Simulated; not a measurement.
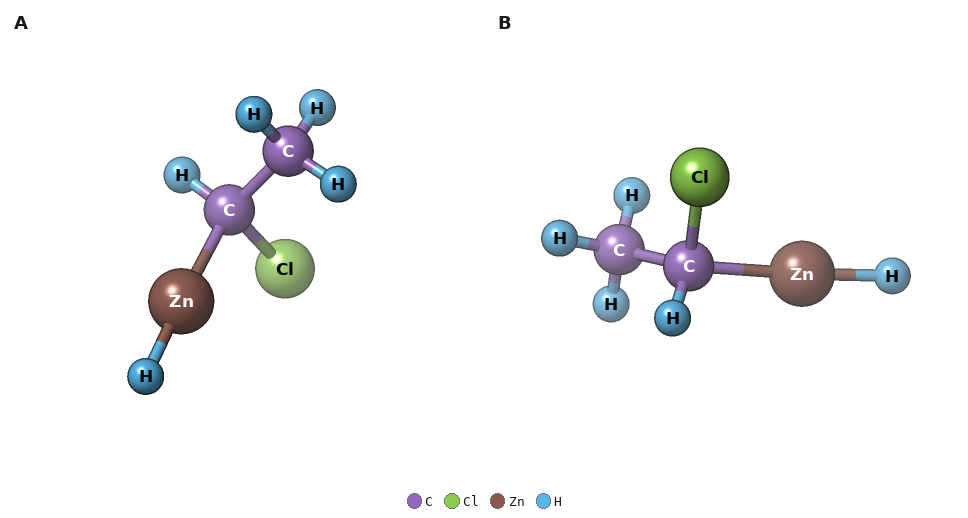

Atoms fade into the background with distance from the viewer. The geometry was computed by an optimisation with PBE-D4/def2-SVP. No frequency run is at hand to confirm it as a minimum.

**How are A and B related: the same structure turned, mirror images, conformers, diastereomers or constitutional isomers?**

They are enantiomers, mirror images that no rotation superimposes: A is C[C@@H](Cl)[ZnH] (), B is C[C@H](Cl)[ZnH] (). Their energies are equal.

The run behind this (9 atoms in its input) took 17 s of wall time on 4 threads of Arm Neoverse V1. The host was shared, so the time is rough. The program was a development build.
